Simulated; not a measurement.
Input

```
crystal:
  periodic: [false, false, false]
  atoms:
    - {symbol: C, position_ang: [-1.610887, 0.741472, -2.277949]}
    - {symbol: F, position_ang: [0.092385, 1.643309, 0.002942]}
    - {symbol: Si, position_ang: [-0.488221, 1.747064, -1.512027]}
    - {symbol: Zn, position_ang: [-2.134616, 1.101182, -4.121053]}
    - {symbol: H, position_ang: [-2.079080, -0.126018, -1.793388]}
    - {symbol: H, position_ang: [0.163610, 2.922722, -2.129243]}
basis:
  gaussian: {orbitals: def2-TZVPD}
magnetization: {spin_polarized: true, initial_magnetization: 1}
hamiltonian: {xc: pbe0}
output: {forces: true, orbitals: {seedname: orbitals}}
```

Run with:

```sh
dft run input.yaml --threads 2 --pin off --max-ram 4350MiB --events-out events.jsonl --progress --plain --runs-dir runs
```

Geometry: r2SCAN-D4/def2-SVP.

Method: isolated molecule in a Gaussian basis; Kohn-Sham density functional theory, functional PBE0.

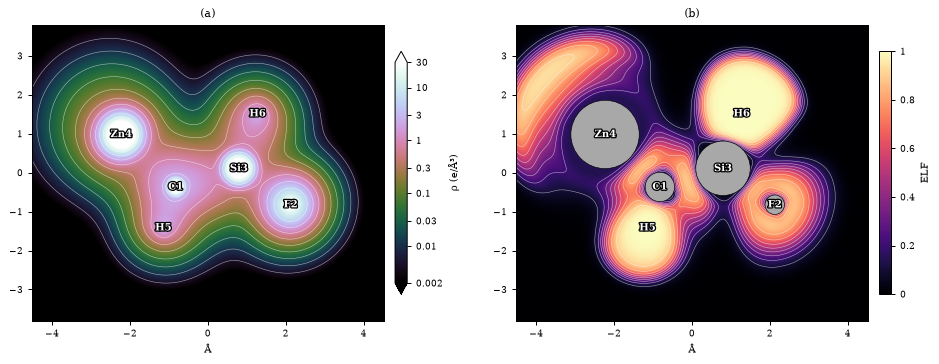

CH$_{2}$FSiZn (doublet). (a) electron density; (b) electron localisation function on the molecular plane. Grey discs cover the atomic cores in the ELF map.

Describe what can be read from this map.

Answer.
- The plane passes through C, F, Si, Zn and H nuclei.
- Si–F (1.63 Å): ρ at the midpoint is about 1.1 e/Å³; the ELF peaks at about 0.85 in the valence shell of F, 0.7 Å from its nucleus, and is about 0.55 at the midpoint.
- C–Si (1.69 Å): ρ at the midpoint is about 1.2 e/Å³; the ELF peaks at about 0.90 between the atoms, as expected for localised, covalent bonding.
- C–Zn (1.95 Å): the density is about 0.71 e/Å³ at the midpoint; the ELF peaks at about 0.85 in the valence shell of C, 0.7 Å from its nucleus, and is about 0.30 at the midpoint.
- C–H (1.10 Å): ρ at the midpoint is about 1.9 e/Å³; the ELF climbs to about 1 towards the hydrogen, as it does in any bond to H: an ordinary covalent bond to hydrogen.
- Si–H (1.48 Å): ρ at the midpoint is about 0.83 e/Å³; the ELF climbs to about 1 towards the hydrogen.
- The ELF also peaks beside F2, away from the bonds: non-bonding electrons, paired or unpaired.

Time and hardware: the run behind this (6 atoms in its input) took 11 s on 2 threads of Intel Xeon at 2.7 GHz. The host was shared, so the time is rough. The program was a development build.
